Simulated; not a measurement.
WH2Cl3OF2: molecular dynamics (part 1 of 3)

The run: molecular dynamics of WH2Cl3OF2, multiplicity 2. Method and program: UKS PBE/def2-SVP.

It belongs to a series of runs on one base structure; here: dynamics from the highest image of the converged band.

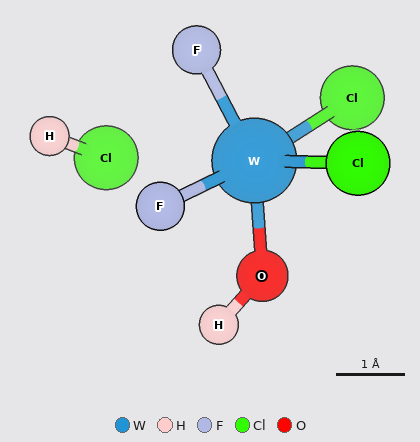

Figure 1. The input geometry (ball-and-stick view, seen at a tilt). Sticks mark near contacts.

Input
```yaml
crystal:
  periodic: [false, false, false]
  atoms:
    - { symbol: W, position_ang: [-0.182264, -0.1383, -0.180006] }
    - { symbol: H, position_ang: [0.787403, 0.790522, 2.749681] }
    - { symbol: F, position_ang: [1.726399, -0.138701, 0.167276] }
    - { symbol: F, position_ang: [-0.069437, 1.68641, 0.223715] }
    - { symbol: Cl, position_ang: [-2.509331, -0.01006, -0.323179] }
    - { symbol: O, position_ang: [-0.190371, -1.942903, 0.301661] }
    - { symbol: H, position_ang: [0.437246, -2.455349, 0.844668] }
    - { symbol: Cl, position_ang: [0.127229, -0.207994, -2.43256] }
    - { symbol: Cl, position_ang: [-0.285275, 0.049274, 2.741046] }
magnetization:
  spin_polarized: true
  initial_magnetization: 1
basis:
  gaussian: { orbitals: def2-SVP }
hamiltonian:
  xc: pbe
md:
  timestep: 0.5
  n_steps: 177
  ensemble: nve
  temperature: 300.0
  initial_velocities: maxwell_boltzmann
  seed: 6085
```

Launch command:
```bash
dft run input.yaml --threads 4 --pin off --max-ram 5120MiB --backend cpu --events-out ev --progress --plain --runs-dir out
```

What the program printed
```
Engine: dft, aarch64-unknown-linux-gnu
Functional definition: PBE
  parameter kappa = 0.804
  parameter beta = 0.06672455060314922
  exchange = pbe_x(kappa = kappa, mu = beta*pi^2/3)
  correlation = pbe_c(beta = beta)
1447 factors; their error is unknown
mean field evaluation 1: about -46864.8990 eV, gradient 5.2e1 eV
mean field evaluation 2: about -46621.0232 eV, gradient 2.3e2 eV
mean field evaluation 4: about -46871.8948 eV, gradient 2.7e1 eV
mean field evaluation 8: about -46874.4202 eV, gradient 4.6e-1 eV
mean field evaluation 16: about -46874.3348 eV, gradient 1.3e-3 eV
mean field evaluation 32: about -46874.3262 eV, gradient 9.0e-1 eV
mean field -46874.33481197 eV, -1722.6000317745 hartree, gradient 3.2e-5 eV, S^2 0.753224; 4 other end points of the search recorded, 0 dependent functions left out
the calculation of the forces begins
reference -46874.33488284 eV, -1722.6000343790 hartree; 47, 46 occupied and 91, 92 virtual orbitals, 1447 factors
md step     0: t =     0.00 fs  T =   300.0 K  F+E_penalty+E_count = -46874.33481197 eV  E_kin = 0.271446 eV  conserved = -46874.06336597 eV  (88 SCF iters)
these checks for a lower state are left out or cut short: starts, cluster_reference, orbital_swaps, neighbouring_geometries, increment
1447 factors; their error is unknown
mean field -46874.33080597 eV, -1722.5998845567 hartree, gradient 2.7e-5 eV, S^2 0.753235; 0 other end points of the search recorded, 0 dependent functions left out
the calculation of the forces begins
reference -46874.33087687 eV, -1722.5998871622 hartree; 47, 46 occupied and 91, 92 virtual orbitals, 1447 factors
md step     1: t =     0.50 fs  T =   295.7 K  F+E_penalty+E_count = -46874.33080597 eV  E_kin = 0.267538 eV  conserved = -46874.06326795 eV  (38 SCF iters)
[... from here on the SCF iterations and repeated set-up lines of each step are left out, up to the last step ...]
md step     2: t =     1.00 fs  T =   284.3 K  F+E_penalty+E_count = -46874.32026555 eV  E_kin = 0.257232 eV  conserved = -46874.06303332 eV  (39 SCF iters)
md step     3: t =     1.50 fs  T =   269.7 K  F+E_penalty+E_count = -46874.30681140 eV  E_kin = 0.244055 eV  conserved = -46874.06275615 eV  (38 SCF iters)
md step     4: t =     2.00 fs  T =   256.6 K  F+E_penalty+E_count = -46874.29472074 eV  E_kin = 0.232167 eV  conserved = -46874.06255381 eV  (39 SCF iters)
md step     5: t =     2.50 fs  T =   248.3 K  F+E_penalty+E_count = -46874.28712954 eV  E_kin = 0.224627 eV  conserved = -46874.06250236 eV  (40 SCF iters)
md step     6: t =     3.00 fs  T =   245.6 K  F+E_penalty+E_count = -46874.28486056 eV  E_kin = 0.222265 eV  conserved = -46874.06259517 eV  (40 SCF iters)
md step     7: t =     3.50 fs  T =   247.3 K  F+E_penalty+E_count = -46874.28650178 eV  E_kin = 0.223744 eV  conserved = -46874.06275753 eV  (39 SCF iters)
md step     8: t =     4.00 fs  T =   250.4 K  F+E_penalty+E_count = -46874.28951713 eV  E_kin = 0.226612 eV  conserved = -46874.06290532 eV  (39 SCF iters)
md step     9: t =     4.50 fs  T =   252.6 K  F+E_penalty+E_count = -46874.29154023 eV  E_kin = 0.228548 eV  conserved = -46874.06299248 eV  (40 SCF iters)
md step    10: t =     5.00 fs  T =   252.1 K  F+E_penalty+E_count = -46874.29112580 eV  E_kin = 0.228107 eV  conserved = -46874.06301902 eV  (40 SCF iters)
md step    11: t =     5.50 fs  T =   248.4 K  F+E_penalty+E_count = -46874.28780967 eV  E_kin = 0.224802 eV  conserved = -46874.06300739 eV  (40 SCF iters)
md step    12: t =     6.00 fs  T =   241.8 K  F+E_penalty+E_count = -46874.28178958 eV  E_kin = 0.218811 eV  conserved = -46874.06297838 eV  (41 SCF iters)
md step    13: t =     6.50 fs  T =   232.8 K  F+E_penalty+E_count = -46874.27359876 eV  E_kin = 0.210659 eV  conserved = -46874.06293941 eV  (39 SCF iters)
md step    14: t =     7.00 fs  T =   222.2 K  F+E_penalty+E_count = -46874.26395543 eV  E_kin = 0.201066 eV  conserved = -46874.06288990 eV  (38 SCF iters)
md step    15: t =     7.50 fs  T =   211.0 K  F+E_penalty+E_count = -46874.25373587 eV  E_kin = 0.190904 eV  conserved = -46874.06283204 eV  (39 SCF iters)
md step    16: t =     8.00 fs  T =   200.2 K  F+E_penalty+E_count = -46874.24391682 eV  E_kin = 0.181139 eV  conserved = -46874.06277743 eV  (40 SCF iters)
md step    17: t =     8.50 fs  T =   190.8 K  F+E_penalty+E_count = -46874.23539679 eV  E_kin = 0.172655 eV  conserved = -46874.06274195 eV  (40 SCF iters)
md step    18: t =     9.00 fs  T =   183.5 K  F+E_penalty+E_count = -46874.22877688 eV  E_kin = 0.166045 eV  conserved = -46874.06273164 eV  (40 SCF iters)
md step    19: t =     9.50 fs  T =   178.5 K  F+E_penalty+E_count = -46874.22428558 eV  E_kin = 0.161549 eV  conserved = -46874.06273680 eV  (40 SCF iters)
md step    20: t =    10.00 fs  T =   175.9 K  F+E_penalty+E_count = -46874.22190520 eV  E_kin = 0.159158 eV  conserved = -46874.06274693 eV  (40 SCF iters)
md step    21: t =    10.50 fs  T =   175.4 K  F+E_penalty+E_count = -46874.22148840 eV  E_kin = 0.158718 eV  conserved = -46874.06277067 eV  (39 SCF iters)
md step    22: t =    11.00 fs  T =   176.6 K  F+E_penalty+E_count = -46874.22260452 eV  E_kin = 0.159773 eV  conserved = -46874.06283161 eV  (39 SCF iters)
md step    23: t =    11.50 fs  T =   178.2 K  F+E_penalty+E_count = -46874.22420412 eV  E_kin = 0.161269 eV  conserved = -46874.06293539 eV  (39 SCF iters)
md step    24: t =    12.00 fs  T =   178.5 K  F+E_penalty+E_count = -46874.22457505 eV  E_kin = 0.161530 eV  conserved = -46874.06304503 eV  (40 SCF iters)
md step    25: t =    12.50 fs  T =   175.5 K  F+E_penalty+E_count = -46874.22192792 eV  E_kin = 0.158830 eV  conserved = -46874.06309808 eV  (41 SCF iters)
md step    26: t =    13.00 fs  T =   168.3 K  F+E_penalty+E_count = -46874.21535336 eV  E_kin = 0.152303 eV  conserved = -46874.06305057 eV  (40 SCF iters)
md step    27: t =    13.50 fs  T =   157.6 K  F+E_penalty+E_count = -46874.20550215 eV  E_kin = 0.142595 eV  conserved = -46874.06290692 eV  (41 SCF iters)
md step    28: t =    14.00 fs  T =   145.7 K  F+E_penalty+E_count = -46874.19453782 eV  E_kin = 0.131823 eV  conserved = -46874.06271502 eV  (40 SCF iters)
md step    29: t =    14.50 fs  T =   135.8 K  F+E_penalty+E_count = -46874.18541306 eV  E_kin = 0.122873 eV  conserved = -46874.06253981 eV  (39 SCF iters)
md step    30: t =    15.00 fs  T =   130.9 K  F+E_penalty+E_count = -46874.18085278 eV  E_kin = 0.118415 eV  conserved = -46874.06243825 eV  (39 SCF iters)
md step    31: t =    15.50 fs  T =   132.6 K  F+E_penalty+E_count = -46874.18244086 eV  E_kin = 0.119996 eV  conserved = -46874.06244513 eV  (40 SCF iters)
md step    32: t =    16.00 fs  T =   140.9 K  F+E_penalty+E_count = -46874.19006118 eV  E_kin = 0.127495 eV  conserved = -46874.06256590 eV  (40 SCF iters)
md step    33: t =    16.50 fs  T =   153.7 K  F+E_penalty+E_count = -46874.20181037 eV  E_kin = 0.139035 eV  conserved = -46874.06277556 eV  (40 SCF iters)
md step    34: t =    17.00 fs  T =   167.3 K  F+E_penalty+E_count = -46874.21441460 eV  E_kin = 0.151396 eV  conserved = -46874.06301857 eV  (40 SCF iters)
md step    35: t =    17.50 fs  T =   177.8 K  F+E_penalty+E_count = -46874.22412961 eV  E_kin = 0.160913 eV  conserved = -46874.06321642 eV  (40 SCF iters)
md step    36: t =    18.00 fs  T =   182.0 K  F+E_penalty+E_count = -46874.22798347 eV  E_kin = 0.164695 eV  conserved = -46874.06328850 eV  (40 SCF iters)
md step    37: t =    18.50 fs  T =   178.9 K  F+E_penalty+E_count = -46874.22501607 eV  E_kin = 0.161829 eV  conserved = -46874.06318734 eV  (40 SCF iters)
md step    38: t =    19.00 fs  T =   170.2 K  F+E_penalty+E_count = -46874.21696035 eV  E_kin = 0.154024 eV  conserved = -46874.06293638 eV  (41 SCF iters)
md step    39: t =    19.50 fs  T =   160.5 K  F+E_penalty+E_count = -46874.20782057 eV  E_kin = 0.145182 eV  conserved = -46874.06263826 eV  (40 SCF iters)
md step    40: t =    20.00 fs  T =   154.5 K  F+E_penalty+E_count = -46874.20226342 eV  E_kin = 0.139832 eV  conserved = -46874.06243122 eV  (40 SCF iters)
md step    41: t =    20.50 fs  T =   155.9 K  F+E_penalty+E_count = -46874.20350924 eV  E_kin = 0.141099 eV  conserved = -46874.06241041 eV  (38 SCF iters)
md step    42: t =    21.00 fs  T =   165.0 K  F+E_penalty+E_count = -46874.21189393 eV  E_kin = 0.149322 eV  conserved = -46874.06257223 eV  (40 SCF iters)
md step    43: t =    21.50 fs  T =   179.1 K  F+E_penalty+E_count = -46874.22491801 eV  E_kin = 0.162093 eV  conserved = -46874.06282515 eV  (109 SCF iters)
md step    44: t =    22.00 fs  T =   194.0 K  F+E_penalty+E_count = -46874.23862799 eV  E_kin = 0.175576 eV  conserved = -46874.06305194 eV  (40 SCF iters)
md step    45: t =    22.50 fs  T =   205.8 K  F+E_penalty+E_count = -46874.24941710 eV  E_kin = 0.186246 eV  conserved = -46874.06317069 eV  (39 SCF iters)
md step    46: t =    23.00 fs  T =   212.4 K  F+E_penalty+E_count = -46874.25531412 eV  E_kin = 0.192153 eV  conserved = -46874.06316091 eV  (39 SCF iters)
md step    47: t =    23.50 fs  T =   213.6 K  F+E_penalty+E_count = -46874.25633866 eV  E_kin = 0.193284 eV  conserved = -46874.06305434 eV  (40 SCF iters)
md step    48: t =    24.00 fs  T =   211.2 K  F+E_penalty+E_count = -46874.25403926 eV  E_kin = 0.191131 eV  conserved = -46874.06290856 eV  (40 SCF iters)
md step    49: t =    24.50 fs  T =   207.6 K  F+E_penalty+E_count = -46874.25060886 eV  E_kin = 0.187827 eV  conserved = -46874.06278150 eV  (38 SCF iters)
md step    50: t =    25.00 fs  T =   204.8 K  F+E_penalty+E_count = -46874.24798521 eV  E_kin = 0.185273 eV  conserved = -46874.06271206 eV  (39 SCF iters)
md step    51: t =    25.50 fs  T =   203.9 K  F+E_penalty+E_count = -46874.24723688 eV  E_kin = 0.184526 eV  conserved = -46874.06271124 eV  (39 SCF iters)
md step    52: t =    26.00 fs  T =   205.2 K  F+E_penalty+E_count = -46874.24839124 eV  E_kin = 0.185631 eV  conserved = -46874.06276018 eV  (40 SCF iters)
md step    53: t =    26.50 fs  T =   207.7 K  F+E_penalty+E_count = -46874.25072956 eV  E_kin = 0.187912 eV  conserved = -46874.06281799 eV  (40 SCF iters)
md step    54: t =    27.00 fs  T =   210.6 K  F+E_penalty+E_count = -46874.25341823 eV  E_kin = 0.190577 eV  conserved = -46874.06284073 eV  (39 SCF iters)
md step    55: t =    27.50 fs  T =   213.7 K  F+E_penalty+E_count = -46874.25616555 eV  E_kin = 0.193355 eV  conserved = -46874.06281015 eV  (39 SCF iters)
md step    56: t =    28.00 fs  T =   217.4 K  F+E_penalty+E_count = -46874.25947050 eV  E_kin = 0.196715 eV  conserved = -46874.06275536 eV  (39 SCF iters)
md step    57: t =    28.50 fs  T =   222.6 K  F+E_penalty+E_count = -46874.26415915 eV  E_kin = 0.201416 eV  conserved = -46874.06274325 eV  (38 SCF iters)
md step    58: t =    29.00 fs  T =   229.4 K  F+E_penalty+E_count = -46874.27038460 eV  E_kin = 0.207556 eV  conserved = -46874.06282841 eV  (39 SCF iters)
md step    59: t =    29.50 fs  T =   236.3 K  F+E_penalty+E_count = -46874.27683416 eV  E_kin = 0.213835 eV  conserved = -46874.06299901 eV  (38 SCF iters)
md step    60: t =    30.00 fs  T =   240.7 K  F+E_penalty+E_count = -46874.28093558 eV  E_kin = 0.217767 eV  conserved = -46874.06316856 eV  (38 SCF iters)
md step    61: t =    30.50 fs  T =   239.7 K  F+E_penalty+E_count = -46874.28015577 eV  E_kin = 0.216925 eV  conserved = -46874.06323110 eV  (38 SCF iters)
md step    62: t =    31.00 fs  T =   232.6 K  F+E_penalty+E_count = -46874.27358575 eV  E_kin = 0.210452 eV  conserved = -46874.06313347 eV  (38 SCF iters)
md step    63: t =    31.50 fs  T =   220.9 K  F+E_penalty+E_count = -46874.26274924 eV  E_kin = 0.199841 eV  conserved = -46874.06290817 eV  (38 SCF iters)
md step    64: t =    32.00 fs  T =   208.3 K  F+E_penalty+E_count = -46874.25112008 eV  E_kin = 0.188467 eV  conserved = -46874.06265311 eV  (40 SCF iters)
md step    65: t =    32.50 fs  T =   199.1 K  F+E_penalty+E_count = -46874.24263927 eV  E_kin = 0.180161 eV  conserved = -46874.06247802 eV  (38 SCF iters)
md step    66: t =    33.00 fs  T =   196.3 K  F+E_penalty+E_count = -46874.24003205 eV  E_kin = 0.177580 eV  conserved = -46874.06245182 eV  (37 SCF iters)
md step    67: t =    33.50 fs  T =   200.2 K  F+E_penalty+E_count = -46874.24372363 eV  E_kin = 0.181144 eV  conserved = -46874.06257929 eV  (39 SCF iters)
md step    68: t =    34.00 fs  T =   208.8 K  F+E_penalty+E_count = -46874.25174393 eV  E_kin = 0.188937 eV  conserved = -46874.06280713 eV  (38 SCF iters)
md step    69: t =    34.50 fs  T =   218.2 K  F+E_penalty+E_count = -46874.26052650 eV  E_kin = 0.197473 eV  conserved = -46874.06305354 eV  (38 SCF iters)
md step    70: t =    35.00 fs  T =   224.3 K  F+E_penalty+E_count = -46874.26618489 eV  E_kin = 0.202949 eV  conserved = -46874.06323590 eV  (39 SCF iters)
md step    71: t =    35.50 fs  T =   223.8 K  F+E_penalty+E_count = -46874.26582887 eV  E_kin = 0.202538 eV  conserved = -46874.06329077 eV  (39 SCF iters)
md step    72: t =    36.00 fs  T =   215.9 K  F+E_penalty+E_count = -46874.25857969 eV  E_kin = 0.195389 eV  conserved = -46874.06319075 eV  (39 SCF iters)
md step    73: t =    36.50 fs  T =   202.3 K  F+E_penalty+E_count = -46874.24599365 eV  E_kin = 0.183032 eV  conserved = -46874.06296200 eV  (40 SCF iters)
md step    74: t =    37.00 fs  T =   186.7 K  F+E_penalty+E_count = -46874.23162753 eV  E_kin = 0.168938 eV  conserved = -46874.06268966 eV  (39 SCF iters)
md step    75: t =    37.50 fs  T =   173.8 K  F+E_penalty+E_count = -46874.21970251 eV  E_kin = 0.157214 eV  conserved = -46874.06248833 eV  (40 SCF iters)
md step    76: t =    38.00 fs  T =   166.8 K  F+E_penalty+E_count = -46874.21334502 eV  E_kin = 0.150905 eV  conserved = -46874.06244018 eV  (39 SCF iters)
md step    77: t =    38.50 fs  T =   166.7 K  F+E_penalty+E_count = -46874.21333562 eV  E_kin = 0.150791 eV  conserved = -46874.06254428 eV  (39 SCF iters)
md step    78: t =    39.00 fs  T =   171.7 K  F+E_penalty+E_count = -46874.21810573 eV  E_kin = 0.155381 eV  conserved = -46874.06272443 eV  (39 SCF iters)
md step    79: t =    39.50 fs  T =   179.0 K  F+E_penalty+E_count = -46874.22487110 eV  E_kin = 0.161983 eV  conserved = -46874.06288773 eV  (39 SCF iters)
md step    80: t =    40.00 fs  T =   185.8 K  F+E_penalty+E_count = -46874.23105025 eV  E_kin = 0.168071 eV  conserved = -46874.06297975 eV  (40 SCF iters)
md step    81: t =    40.50 fs  T =   190.2 K  F+E_penalty+E_count = -46874.23513843 eV  E_kin = 0.172141 eV  conserved = -46874.06299774 eV  (40 SCF iters)
md step    82: t =    41.00 fs  T =   192.1 K  F+E_penalty+E_count = -46874.23680191 eV  E_kin = 0.173832 eV  conserved = -46874.06296959 eV  (39 SCF iters)
md step    83: t =    41.50 fs  T =   191.8 K  F+E_penalty+E_count = -46874.23648128 eV  E_kin = 0.173557 eV  conserved = -46874.06292418 eV  (39 SCF iters)
md step    84: t =    42.00 fs  T =   190.1 K  F+E_penalty+E_count = -46874.23492556 eV  E_kin = 0.172046 eV  conserved = -46874.06287924 eV  (40 SCF iters)
md step    85: t =    42.50 fs  T =   187.9 K  F+E_penalty+E_count = -46874.23288975 eV  E_kin = 0.170050 eV  conserved = -46874.06284021 eV  (40 SCF iters)
md step    86: t =    43.00 fs  T =   185.9 K  F+E_penalty+E_count = -46874.23101724 eV  E_kin = 0.168209 eV  conserved = -46874.06280866 eV  (39 SCF iters)
md step    87: t =    43.50 fs  T =   184.6 K  F+E_penalty+E_count = -46874.22980358 eV  E_kin = 0.167016 eV  conserved = -46874.06278711 eV  (38 SCF iters)
md step    88: t =    44.00 fs  T =   184.3 K  F+E_penalty+E_count = -46874.22957372 eV  E_kin = 0.166798 eV  conserved = -46874.06277593 eV  (39 SCF iters)
md step    89: t =    44.50 fs  T =   185.4 K  F+E_penalty+E_count = -46874.23050754 eV  E_kin = 0.167740 eV  conserved = -46874.06276734 eV  (40 SCF iters)
md step    90: t =    45.00 fs  T =   187.9 K  F+E_penalty+E_count = -46874.23277515 eV  E_kin = 0.170026 eV  conserved = -46874.06274944 eV  (40 SCF iters)
md step    91: t =    45.50 fs  T =   192.3 K  F+E_penalty+E_count = -46874.23669681 eV  E_kin = 0.173972 eV  conserved = -46874.06272471 eV  (40 SCF iters)
md step    92: t =    46.00 fs  T =   198.9 K  F+E_penalty+E_count = -46874.24266054 eV  E_kin = 0.179937 eV  conserved = -46874.06272391 eV  (41 SCF iters)
md step    93: t =    46.50 fs  T =   207.6 K  F+E_penalty+E_count = -46874.25063452 eV  E_kin = 0.187847 eV  conserved = -46874.06278717 eV  (39 SCF iters)
md step    94: t =    47.00 fs  T =   217.3 K  F+E_penalty+E_count = -46874.25957811 eV  E_kin = 0.196658 eV  conserved = -46874.06291987 eV  (41 SCF iters)
md step    95: t =    47.50 fs  T =   225.8 K  F+E_penalty+E_count = -46874.26739191 eV  E_kin = 0.204322 eV  conserved = -46874.06306966 eV  (41 SCF iters)
md step    96: t =    48.00 fs  T =   230.5 K  F+E_penalty+E_count = -46874.27172266 eV  E_kin = 0.208566 eV  conserved = -46874.06315635 eV  (41 SCF iters)
md step    97: t =    48.50 fs  T =   229.9 K  F+E_penalty+E_count = -46874.27118354 eV  E_kin = 0.208057 eV  conserved = -46874.06312684 eV  (39 SCF iters)
md step    98: t =    49.00 fs  T =   224.6 K  F+E_penalty+E_count = -46874.26617770 eV  E_kin = 0.203191 eV  conserved = -46874.06298681 eV  (39 SCF iters)
md step    99: t =    49.50 fs  T =   216.7 K  F+E_penalty+E_count = -46874.25884406 eV  E_kin = 0.196055 eV  conserved = -46874.06278914 eV  (94 SCF iters)
md step   100: t =    50.00 fs  T =   209.6 K  F+E_penalty+E_count = -46874.25225578 eV  E_kin = 0.189652 eV  conserved = -46874.06260349 eV  (39 SCF iters)
```

Run time: the PBE/def2-SVP dynamics run behind this (9 atoms in its input) needed 13 min of wall time on 4 threads of Arm Neoverse V1, with a peak memory of 0.3 GiB. The host was shared with other jobs. The program was a development build.
